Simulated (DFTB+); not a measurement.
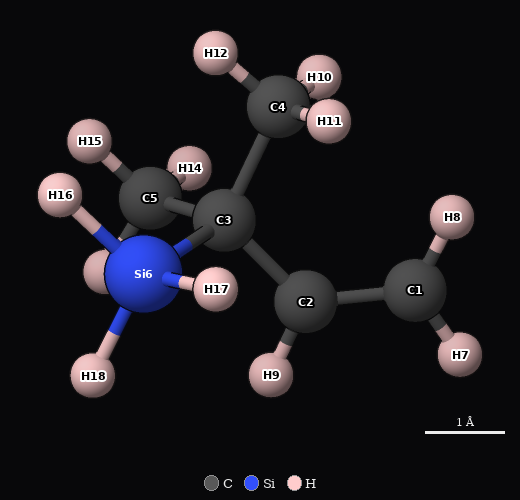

*The structure (ball-and-stick view, seen at a tilt; atoms are numbered from 1 in the order of the input).*

Bond lengths as drawn: C–C 1.40 to 1.66 Å, C–H 1.04 to 1.15 Å, C–Si 1.99 Å and H–Si 1.48 to 1.51 Å.

C5H12Si: energy and gradient calculation

The run: energy and gradient calculation of C5H12Si. Method and program: GFN2-xTB, R-SCC, dispersion built in (DFTB+ 25.1).

The geometry: force field.

Input (dftb_in.hsd)
```
Geometry = GenFormat {
  18 C
  C Si H
     1  1      0.487600     -2.148900     -1.045500
     2  1     -0.405200     -1.125500     -0.701800
     3  1     -0.082900      0.199000     -0.020600
     4  1      1.537600      0.390400      0.262100
     5  1     -0.519200      1.349500     -0.935500
     6  2     -1.029400      0.303200      1.730900
     7  3      0.091700     -2.992300     -1.550900
     8  3      1.545700     -2.043500     -0.880200
     9  3     -1.453100     -1.249700     -0.900000
    10  3      2.042200      0.359000     -0.643300
    11  3      1.847500     -0.404100      0.944600
    12  3      1.688500      1.350500      0.766400
    13  3     -1.647000      1.331800     -1.137000
    14  3     -0.028400      1.343700     -1.866500
    15  3     -0.322200      2.318300     -0.457600
    16  3     -0.754300      1.643300      2.375900
    17  3     -0.539800     -0.772100      2.624700
    18  3     -2.496900      0.158800      1.486000
}

Hamiltonian = xTB {
  Method = "GFN2-xTB"
  SCCTolerance = 1e-05
}

Analysis {
  PrintForces = Yes
}

Options {
  WriteResultsTag = Yes
}

InputVersion = 25.1
```

Launched with:
```bash
dftb+ > run.log
```

Log
```
|  DFTB+ development version (commit: a23bfb2)

Reading input file 'dftb_in.hsd'
Parser version: 14

--------------------------------------------------------------------------------

Processed input in HSD format written to 'dftb_pin.hsd'

Starting initialization...
--------------------------------------------------------------------------------
OpenMP threads:              1
Chosen random seed:          270571158
Current stacksize:           unlimited
Mode:                        Static calculation
Self consistent charges:     Yes
SCC-tolerance:                 0.100000E-04
Max. scc iterations:                    100
Shell resolved Hubbard:      Yes
Spin polarisation:           No
Nr. of up electrons:            18.000000
Nr. of down electrons:          18.000000
Periodic boundaries:         No
Electronic solver:           Relatively robust
Mixer:                       Broyden mixer
Mixing parameter:                  0.200000
Nr. of chrg. vec. in memory:            100
Max. SCC-cycles:                        100
tblite library version:      0.3.0
-> parametrization:          GFN2-xTB
-> repulsion:                Yes
-> dispersion:               Yes
-> halogen bonding:          No
-> electrostatics:           Yes
   -> isotropic:             Yes
   -> anisotropic:           Yes
   -> third-order:           Yes
Electronic temperature:              0.950045E-03 H      0.258520E-01 eV
Initial charges:             Set automatically (system chrg:   0.000E+00)
Included shells:             C:  s, p
                            Si:  s, p, d
                             H:  s
Extra options:
                             Mulliken analysis
                             Force calculation
Force type                   original

--------------------------------------------------------------------------------

***  Geometry step: 0

 iSCC Total electronic   Diff electronic      SCC error
    1   -0.18645530E+02    0.00000000E+00    0.10452785E+01
    2   -0.18739254E+02   -0.18645530E+02    0.62869355E+00
    3   -0.18750315E+02   -0.93723820E-01    0.18986673E+00
    4   -0.18749149E+02   -0.11060528E-01    0.15407794E+00
    5   -0.18740676E+02    0.11653810E-02    0.78545523E-01
    6   -0.18740548E+02    0.84737060E-02    0.42719117E-01
    7   -0.18740457E+02    0.12764357E-03    0.20798831E-01
    8   -0.18740691E+02    0.91135665E-04    0.13658542E-01
    9   -0.18740752E+02   -0.23418182E-03    0.31235442E-02
   10   -0.18740800E+02   -0.60978675E-04    0.28683366E-02
   11   -0.18740829E+02   -0.48251862E-04    0.19025513E-02
   12   -0.18740814E+02   -0.28925021E-04    0.21426922E-03
   13   -0.18740810E+02    0.15315532E-04    0.83078562E-04
   14   -0.18740810E+02    0.41146425E-05    0.26107863E-04
   15   -0.18740811E+02   -0.55388986E-06    0.14121944E-04
   16   -0.18740811E+02   -0.30136093E-06    0.40915538E-05

Total Energy:                      -18.4957498684 H         -503.2950 eV
Extrapolated to 0K:                -18.4957498684 H         -503.2950 eV
Total Mermin free energy:          -18.4957498684 H         -503.2950 eV
Force related energy:              -18.4957498684 H         -503.2950 eV

--------------------------------------------------------------------------------
--------------------------------------------------------------------------------
SCC                                    +       0.01 ( 76.0%)       0.01 ( 81.2%)
--------------------------------------------------------------------------------
Missing                                +       0.00 ( 24.0%)       0.00 ( 18.8%)
Total                                  =       0.01 (100.0%)       0.02 (100.0%)
--------------------------------------------------------------------------------
```

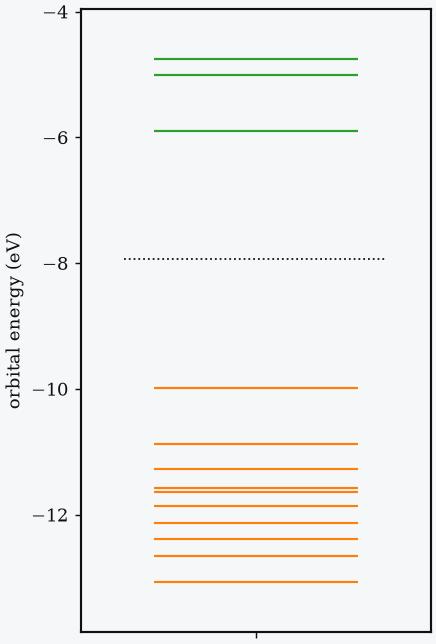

*Orbital energies near the frontier; the dotted line parts filled from empty levels, and levels within 0.02 eV of each other stand side by side.*

Highest filled −9.99 eV, lowest empty −5.89 eV, 4.10 eV apart.

Key numbers

| quantity | value |
| --- | --- |
| outcome | converged |
| Mermin free energy | −18.495750 hartree |
| basis functions | 41 |
| largest force | 4.437 eV/Å |
| HOMO | −9.99 eV |
| LUMO | −5.89 eV |
| dipole moment | 0.45 D |
| hardware | 1 thread of Intel Xeon (Granite Rapids), 32 GiB of memory available, shared host |
| peak memory | 0.071 GiB |

Notes

Settings noted for this run: scf_conv.

Time and hardware: the DFTB+ run behind this (18 atoms in its input) needed 0.04 s on one thread of Intel Xeon 6975P-C (Granite Rapids). The machine was shared with other jobs, which can slow a run.
